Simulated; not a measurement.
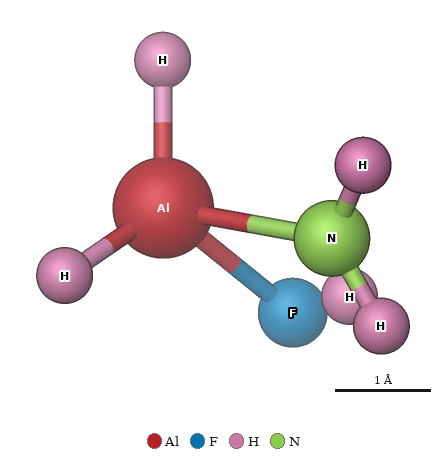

The starting structure (ball-and-stick view, seen at a tilt). Sticks mark near contacts.

# Geometry relaxation of AlNH5F

The run: geometry relaxation of AlNH5F. Method and program: RKS PBE0/def2-SVP.

The input holds or restrains some coordinates. It belongs to a series of runs on one base structure; here: pulled along the bonds that form and break, towards end B.

## Input
```yaml
crystal:
  periodic: [false, false, false]
  atoms:
    - { symbol: Al, position_ang: [0.0, 0.0, 0.0] }
    - { symbol: F, position_ang: [0.0, 0.0, 2.04] }
    - { symbol: H, position_ang: [1.351, 0.0, -0.78] }
    - { symbol: H, position_ang: [-1.351, 0.0, -0.78] }
    - { symbol: "N", position_ang: [0.0928, -2.1047, 0.7] }
    - { symbol: H, position_ang: [-0.4256, -2.8627, 0.1705] }
    - { symbol: H, position_ang: [0.6555, -2.3517, 1.5637] }
    - { symbol: H, position_ang: [0.0544, -1.2334, 1.7877] }
basis:
  gaussian: { orbitals: def2-SVP }
hamiltonian:
  xc: pbe0
relax:
  f_tol: 0.15
  max_steps: 25
  restrain:
    - { distance: [0, 4], at: 1.92, k: 30.0 }
    - { distance: [7, 1], at: 0.92, k: 30.0 }
    - { distance: [0, 1], at: 2.89, k: 30.0 }
    - { distance: [7, 4], at: 2.26, k: 30.0 }
```

Run on 1 thread of Intel Xeon (Granite Rapids), 32 GiB of memory available, shared host.

Command:
```bash
dft run input.yaml --threads 1 --pin off --max-ram 2048MiB --backend cpu --events-out ev --progress --plain --runs-dir out
```

## Log
```
The last accepted step is kept in [file] (removed where the run ends without a failure and the disk answers)
Engine: dft, x86_64-unknown-linux-gnu
Functional definition: PBE0
  parameter a = 0.25
  parameter kappa = 0.804
  parameter beta = 0.06672455060314922
  exchange = (1 - a)*pbe_x(kappa = kappa, mu = beta*pi^2/3) + a*exact_x
  correlation = pbe_c(beta = beta)
749 factors; integrals over basis functions are off by at most 3.5e-4 eV
mean field evaluation 1: about -10866.1495 eV, gradient 5.1e1 eV
mean field evaluation 2: about -10856.7378 eV, gradient 7.9e1 eV
mean field evaluation 4: about -10871.3534 eV, gradient 6.6e0 eV
mean field evaluation 8: about -10871.4261 eV, gradient 1.2e-1 eV
mean field evaluation 16: about -10871.4262 eV, gradient 1.8e-5 eV
mean field -10871.42618382 eV, -399.5175433379 hartree, gradient 1.8e-5 eV, S^2 0.000000; 0 other end points of the search recorded, 0 dependent functions left out
the calculation of the forces begins
reference -10871.42621198 eV, -399.5175443728 hartree; 17, 17 occupied and 54, 54 virtual orbitals, 749 factors
relax step   1: F+E_penalty+E_count = -10871.42618382 eV  Δ(F+E_penalty+E_count) = +0.000e0 eV  max|allowed force component| = 3.314e0 eV/Å  E_restraint = 25.16736367 eV  max|allowed force component, restraints' pulls added| = 2.695e1 eV/Å  Δτ_max = 0.0000 Å  (24 SCF iters, accepted)
  distance Al 0 - N 4 = 2.2200 Å
  distance H 7 - F 1 = 1.2601 Å
  distance Al 0 - F 1 = 2.0400 Å
  distance H 7 - N 4 = 1.3942 Å
these checks for a lower state are left out or cut short: starts, cluster_reference, orbital_swaps, neighbouring_geometries, increment
749 factors; integrals over basis functions are off by at most 8.0e-4 eV
mean field -10871.52543084 eV, -399.5211905988 hartree, gradient 7.1e-6 eV, S^2 0.000000; 0 other end points of the search recorded, 0 dependent functions left out
[... from here on the field's lines of each further geometry are left out, up to the last ...]
relax step   2: F+E_penalty+E_count = -10871.52543084 eV  Δ(F+E_penalty+E_count) = -9.925e-2 eV  max|allowed force component| = 3.764e0 eV/Å  E_restraint = 11.22594963 eV  max|allowed force component, restraints' pulls added| = 1.794e1 eV/Å  Δτ_max = 0.1949 Å  (31 SCF iters, accepted)
relax step   3: F+E_penalty+E_count = -10871.84470221 eV  Δ(F+E_penalty+E_count) = -3.193e-1 eV  max|allowed force component| = 3.766e0 eV/Å  E_restraint = 3.09650971 eV  max|allowed force component, restraints' pulls added| = 8.955e0 eV/Å  Δτ_max = 0.1948 Å  (28 SCF iters, accepted)
relax step   4: F+E_penalty+E_count = -10872.32584287 eV  Δ(F+E_penalty+E_count) = -4.811e-1 eV  max|allowed force component| = 2.174e0 eV/Å  E_restraint = 0.16709859 eV  max|allowed force component, restraints' pulls added| = 2.739e0 eV/Å  Δτ_max = 0.1946 Å  (26 SCF iters, accepted)
relax step   5: F+E_penalty+E_count = -10872.66361083 eV  Δ(F+E_penalty+E_count) = -3.378e-1 eV  max|allowed force component| = 1.217e0 eV/Å  E_restraint = 0.02856994 eV  max|allowed force component, restraints' pulls added| = 1.217e0 eV/Å  Δτ_max = 0.1945 Å  (27 SCF iters, accepted)
relax step   6: F+E_penalty+E_count = -10872.80639604 eV  Δ(F+E_penalty+E_count) = -1.428e-1 eV  max|allowed force component| = 1.251e0 eV/Å  E_restraint = 0.03409043 eV  max|allowed force component, restraints' pulls added| = 1.197e0 eV/Å  Δτ_max = 0.1948 Å  (27 SCF iters, accepted)
relax step   7: F+E_penalty+E_count = -10872.92306694 eV  Δ(F+E_penalty+E_count) = -1.167e-1 eV  max|allowed force component| = 1.253e0 eV/Å  E_restraint = 0.03632389 eV  max|allowed force component, restraints' pulls added| = 4.533e-1 eV/Å  Δτ_max = 0.2000 Å  (26 SCF iters, accepted)
relax step   8: F+E_penalty+E_count = -10872.96385535 eV  Δ(F+E_penalty+E_count) = -4.079e-2 eV  max|allowed force component| = 1.316e0 eV/Å  E_restraint = 0.03805410 eV  max|allowed force component, restraints' pulls added| = 1.998e-1 eV/Å  Δτ_max = 0.2000 Å  (26 SCF iters, accepted)
the calculation of the forces begins
reference -10872.96895843 eV, -399.5742392593 hartree; 17, 17 occupied and 54, 54 virtual orbitals, 749 factors
relax step   9: F+E_penalty+E_count = -10872.96893028 eV  Δ(F+E_penalty+E_count) = -5.075e-3 eV  max|allowed force component| = 1.393e0 eV/Å  E_restraint = 0.03646534 eV  max|allowed force component, restraints' pulls added| = 6.304e-2 eV/Å  Δτ_max = 0.0708 Å  (23 SCF iters, accepted)
```

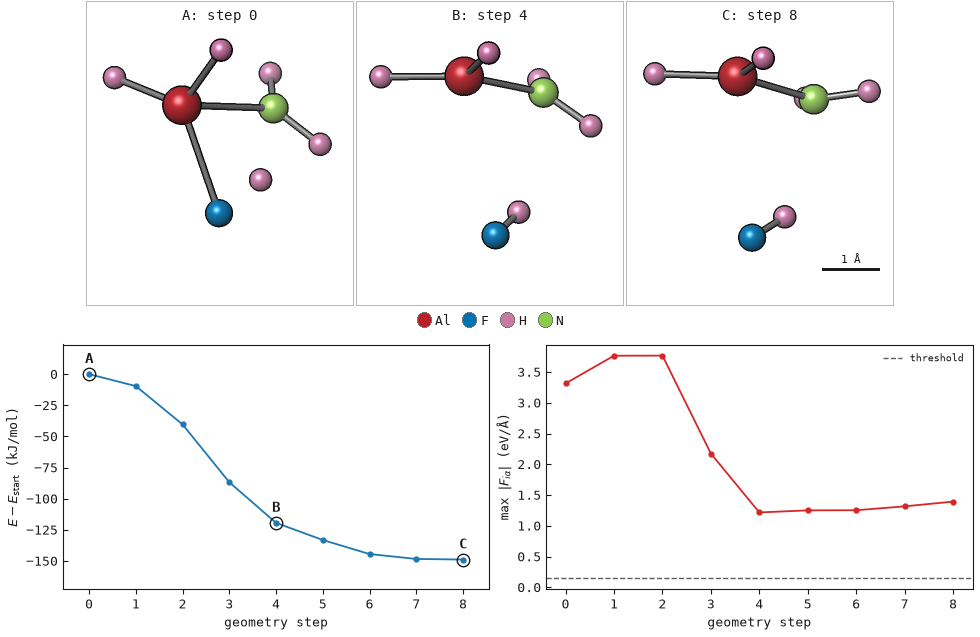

Frames of the restrained relaxation (ball-and-stick view, seen at a tilt) above the curves, on which the letters mark them (the first geometry is step 0 here and step 1 in the log).

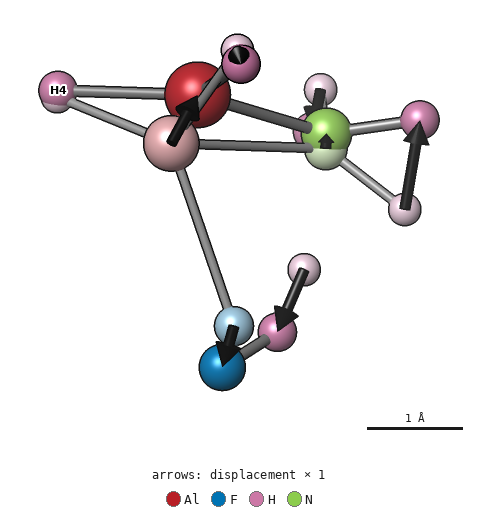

Start (faint) and end (solid) with the displacements as black arrows, at true length (ball-and-stick view, seen at a tilt). The two geometries are laid on each other by the best rigid fit. After 8 geometry steps the energy has fallen by 148.9 kJ/mol. Largest force component: 3.3 eV/Å at the start, 1.4 eV/Å at the end. The largest move after the best rigid fit is that of H7, 0.96 Å. By element the largest moves are H 0.96 Å, Al 0.64 Å, F 0.46 Å, N 0.16 Å. Among the contacts that change: Al1–F2 2.040 → 2.881 Å, Al1–N5 2.220 → 1.874 Å, F2–H8 1.260 → 0.929 Å, N5–H6 1.060 → 1.016 Å. New bonds form: F2–H8 (1.26 → 0.93 Å). Bonds break: Al1–F2 (2.04 → 2.88 Å). Among the angles that change: H3–Al1–N5 97.0° → 116.6°, H4–Al1–N5 101.2° → 115.9°, H6–N5–H7 120.0° → 109.9°. (Atoms are counted from 1 in the order of the input.)

```
  distance Al 0 - N 4 = 1.8741 Å
  distance H 7 - F 1 = 0.9292 Å
  distance Al 0 - F 1 = 2.8811 Å
  distance H 7 - N 4 = 2.2472 Å
749 factors; integrals over basis functions are off by at most 1.2e-3 eV
mean field -10872.96893028 eV, -399.5742382249 hartree, gradient 8.0e-5 eV, S^2 0.000000; 1 other end points of the search recorded, 0 dependent functions left out
the calculation of the forces begins
reference -10872.96895843 eV, -399.5742392593 hartree; 17, 17 occupied and 54, 54 virtual orbitals, 749 factors
Total energy: -10872.96895843 eV, -399.5742392593 hartree
Atom 0 at     0.095174    -0.504729    -0.366642 Å, force    -0.052150    -1.100124     0.990349 eV/Å
Atom 1 at    -0.187889     0.137317     2.427677 Å, force     0.002368     0.229769    -0.214645 eV/Å
Atom 2 at     1.492197     0.176680    -0.656351 Å, force     0.011038    -0.005264    -0.012894 eV/Å
Atom 3 at    -1.334753     0.002195    -0.818615 Å, force     0.020318    -0.011057    -0.034607 eV/Å
Atom 4 at     0.132018    -2.143045     0.542749 Å, force    -0.063886     1.393265    -0.382843 eV/Å
Atom 5 at    -0.662195    -2.775570     0.565170 Å, force     0.001586    -0.003247    -0.008083 eV/Å
Atom 6 at     0.991271    -2.661824     0.698061 Å, force    -0.007728    -0.006628    -0.000319 eV/Å
Atom 7 at    -0.148724    -0.783523     2.309851 Å, force     0.088455    -0.496713    -0.336960 eV/Å
Dipole moment:     0.039788    -0.551556    -0.082476 e Å
```

## Trajectory as extended XYZ (Å, eV, eV/Å), 9 frames, from step=1 to step=9
```
8
Properties=species:S:1:pos:R:3:forces:R:3 step=1 energy=-10871.42618
Al    0.0000    0.0000    0.0000    0.4368  -3.3137   1.7185
F     0.0000    0.0000    2.0400    0.3617  -0.6323  -1.7718
H     1.3510    0.0000   -0.7800    0.4747   0.8794   0.1640
H    -1.3510    0.0000   -0.7800   -0.4830   0.5234   0.1953
N     0.0928   -2.1047    0.7000    0.6340   2.4032   1.4476
H    -0.4256   -2.8627    0.1705    0.4938   1.0332   1.9908
H     0.6555   -2.3517    1.5637    0.3370  -1.6219  -2.1179
H     0.0544   -1.2334    1.7877   -2.2550   0.7287  -1.6264
8
Properties=species:S:1:pos:R:3:forces:R:3 step=2 energy=-10871.52543
Al    0.0074   -0.1137   -0.1183    0.2640  -3.7643   1.7407
F     0.0053   -0.0262    2.1925    0.2456  -2.1370  -1.7513
H     1.3673    0.0108   -0.7861    0.9309   0.9721  -0.0905
H    -1.3651    0.0056   -0.7846   -0.7924   0.5799  -0.0606
N     0.1250   -2.1096    0.5902    1.0237   2.5876   2.2026
H    -0.4323   -2.8657    0.1780    0.0088   0.2122   0.9315
H     0.6492   -2.3637    1.5150   -0.6501  -0.5049  -2.7516
H     0.0203   -1.0900    1.9152   -1.0305   2.0544  -0.2208
8
Properties=species:S:1:pos:R:3:forces:R:3 step=3 energy=-10871.84470
Al    0.0138   -0.2342   -0.2373    0.1449  -3.7659   1.4677
F     0.0046   -0.0552    2.3234    0.1255   0.4388  -0.5245
H     1.3860    0.0266   -0.7906    1.1231   1.0340  -0.2002
H    -1.3806    0.0158   -0.7874   -0.8835   0.5836  -0.2205
N     0.1599   -2.1161    0.4867    1.2414   2.1968   2.5576
H    -0.4386   -2.8712    0.1801   -0.3544  -0.1497   0.3761
H     0.6289   -2.3584    1.4681   -0.9564   0.0812  -3.1700
H     0.0030   -0.9597    2.0589   -0.4406  -0.4188  -0.2862
8
Properties=species:S:1:pos:R:3:forces:R:3 step=4 energy=-10872.32584
Al    0.0247   -0.3951   -0.3463    0.2760  -2.1740   0.8742
F     0.0022   -0.0184    2.4446    0.1203   1.9084   0.1417
H     1.4287    0.0784   -0.7932    0.3415   0.6525  -0.0168
H    -1.4089    0.0394   -0.7948   -0.2119   0.2076  -0.1095
N     0.1941   -2.1342    0.4203    0.2298   1.1986   1.4486
H    -0.4577   -2.8803    0.1938   -0.2151   0.0676   0.1970
H     0.6137   -2.3551    1.3726   -0.2530   0.0920  -1.9325
H    -0.0199   -0.8871    2.2049   -0.2877  -1.9527  -0.6027
8
Properties=species:S:1:pos:R:3:forces:R:3 step=5 energy=-10872.66361
Al    0.0527   -0.4784   -0.3903    0.3226  -1.1579   0.7979
F     0.0205    0.0336    2.4498    0.0444   0.1189  -0.2534
H     1.4476    0.1856   -0.7650   -0.1401   0.0959   0.1056
H    -1.3894    0.0499   -0.8064    0.0996  -0.0999  -0.0701
N     0.1589   -2.1633    0.4326    0.0338   1.0352   0.6723
H    -0.5435   -2.8862    0.2775    0.0287   0.1756   0.1955
H     0.7459   -2.4297    1.2510   -0.2503   0.1052  -1.2170
H    -0.1156   -0.8641    2.2528   -0.1387  -0.2731  -0.2308
8
Properties=species:S:1:pos:R:3:forces:R:3 step=6 energy=-10872.80640
Al    0.0701   -0.4805   -0.3864    0.0806  -1.2509   0.8770
F     0.0389    0.0472    2.4482   -0.0656  -0.0866  -0.2625
H     1.4450    0.2129   -0.7356    0.0253   0.0676   0.0802
H    -1.3650    0.0205   -0.8415    0.0392  -0.0603  -0.0463
N     0.1133   -2.1474    0.4732    0.7280   0.9744   0.6938
H    -0.5957   -2.8655    0.3487    0.0050   0.0816   0.1238
H     0.8674   -2.4982    1.1151   -0.8581   0.3714  -1.1969
H    -0.1970   -0.8415    2.2802    0.0456  -0.0972  -0.2690
8
Properties=species:S:1:pos:R:3:forces:R:3 step=7 energy=-10872.92307
Al    0.0796   -0.4918   -0.3835   -0.0450  -1.1834   0.9044
F    -0.0030    0.0868    2.4392   -0.0329   0.0793  -0.2078
H     1.4480    0.2693   -0.6228   -0.0190  -0.0619   0.0311
H    -1.3493   -0.0529   -0.9122    0.0394  -0.0013  -0.0226
N     0.0921   -2.1498    0.4894    0.3645   1.2532   0.0354
H    -0.6734   -2.8182    0.4622    0.0504   0.0699   0.0057
H     0.9159   -2.5716    0.9355   -0.3774   0.1273  -0.4191
H    -0.1329   -0.8243    2.2941    0.0199  -0.2832  -0.3271
8
Properties=species:S:1:pos:R:3:forces:R:3 step=8 energy=-10872.96385
Al    0.0771   -0.4991   -0.3483    0.0249  -1.1801   0.8192
F    -0.1238    0.1466    2.4562   -0.0035   0.1162  -0.2849
H     1.4596    0.2129   -0.6140    0.0647   0.0055   0.0273
H    -1.3322   -0.0233   -0.8754   -0.0668   0.0052   0.0089
N     0.1112   -2.1547    0.5282    0.0537   1.3162  -0.2376
H    -0.6657   -2.8097    0.5148   -0.0280   0.0762   0.0079
H     0.9659   -2.6578    0.7621   -0.0841   0.1191  -0.0865
H    -0.1149   -0.7674    2.2783    0.0391  -0.4583  -0.2544
8
Properties=species:S:1:pos:R:3:forces:R:3 step=9 energy=-10872.96893
Al    0.0952   -0.5047   -0.3666   -0.0522  -1.1001   0.9903
F    -0.1879    0.1373    2.4277    0.0024   0.2298  -0.2146
H     1.4922    0.1767   -0.6564    0.0110  -0.0053  -0.0129
H    -1.3348    0.0022   -0.8186    0.0203  -0.0111  -0.0346
N     0.1320   -2.1430    0.5427   -0.0639   1.3933  -0.3828
H    -0.6622   -2.7756    0.5652    0.0016  -0.0032  -0.0081
H     0.9913   -2.6618    0.6981   -0.0077  -0.0066  -0.0003
H    -0.1487   -0.7835    2.3099    0.0885  -0.4967  -0.3370
```

## Key numbers

- outcome: converged under the restraints of the input
- total energy: −10872.9690 eV
- mean-field energy: −10872.9690 eV
- largest force (length of the vector) at the end, held atoms and coordinates included: 1.481 eV/Å
- wall time: 13 s
- peak memory: 0.16 GiB
